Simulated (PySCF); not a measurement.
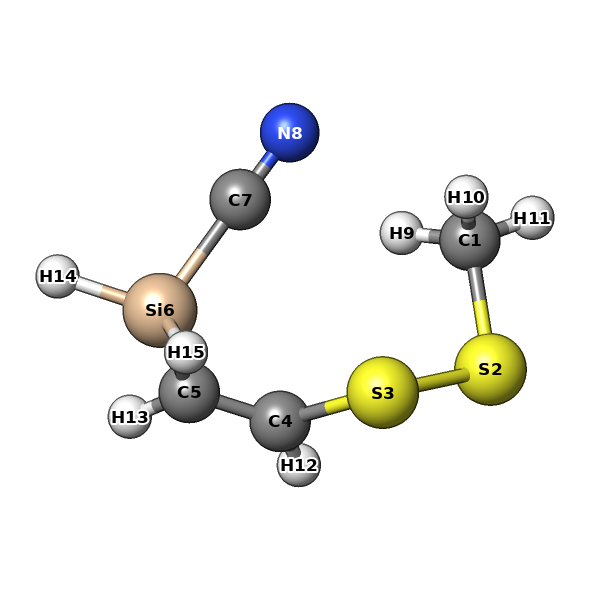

Every bond is drawn as one stick. The geometry was computed by an optimisation with GFN2-xTB. No frequency run is at hand to confirm it as a minimum. Computed with PBE0/pcSseg-1 (PySCF 2.14.0).

> Which bond has the highest Mayer bond order?

C7–N8, 2.91, at a length of 1.146 Å.

List the Mayer bond orders of C1–S2, C1–H9, C1–H10, C1–H11, S2–S3, S3–C4, C4–C5, C4–H12, C5–Si6, C5–H13, Si6–C7, Si6–H14, Si6–H15, C7–N8.

```tsv
bond	Mayer order	length (Å)
C1–S2	0.96	1.823
C1–H9	0.95	1.086
C1–H10	0.94	1.085
C1–H11	0.95	1.085
S2–S3	1.05	2.036
S3–C4	1.02	1.767
C4–C5	1.86	1.328
C4–H12	0.93	1.081
C5–Si6	0.91	1.881
C5–H13	0.94	1.082
Si6–C7	0.81	1.872
Si6–H14	0.95	1.464
Si6–H15	0.95	1.462
C7–N8	2.91	1.146
```

The geometry is semi-empirical. Around Si such bond lengths and angles can be off by a tenth of an ångström or more and by several degrees, and values that hang on the shape move with them.

Cost: the PBE0/pcSseg-1 NMR shielding run behind this (15 atoms in its input) took 2.1 min (wall time) on one thread of Intel Xeon at 2.5 GHz, with a peak memory of 0.78 GiB. The host was shared with other jobs.
